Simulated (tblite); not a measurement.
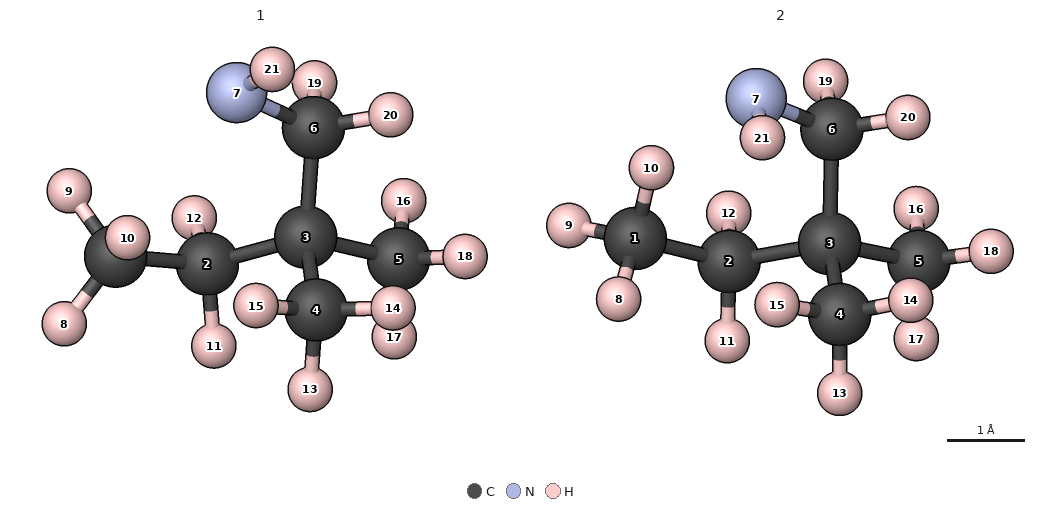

Two geometries of C6H14N (multiplicity 2), drawn at one scale. One is the start of a relaxation, the other its converged end. A ball-and-stick model, seen at a tilt.

All numbers below come from GFN2-xTB geometry optimisation, gas phase (tblite). 

Question: Which one is relaxed?

Answer: Structure 2 is the relaxed one. H10 moves most after the best rigid fit: 1.07 Å. By element the largest moves are H 1.07 Å, C 0.24 Å, N 0.10 Å. Some distances before and after: C3–C6 1.497 → 1.567 Å, C1–H9 1.128 → 1.087 Å, N7–H21 1.056 → 1.019 Å, C1–H8 1.122 → 1.087 Å. Among the angles between lasting bonds that change: C2–C1–H10 117.4° → 107.2°, C2–C3–C6 114.1° → 107.9°, C3–C5–H18 105.6° → 110.9°. Groups turn about C6–N7 by about 55°, C1–C2 by about 55°. The energy falls by 20.7 kcal/mol in 106 geometry steps.

Cost: the GFN2-xTB geometry optimisation behind this (21 atoms in its input) took 0.45 s of wall time on one thread of AMD EPYC 9R45, with a peak memory of 0.18 GiB. The host was shared with other jobs.
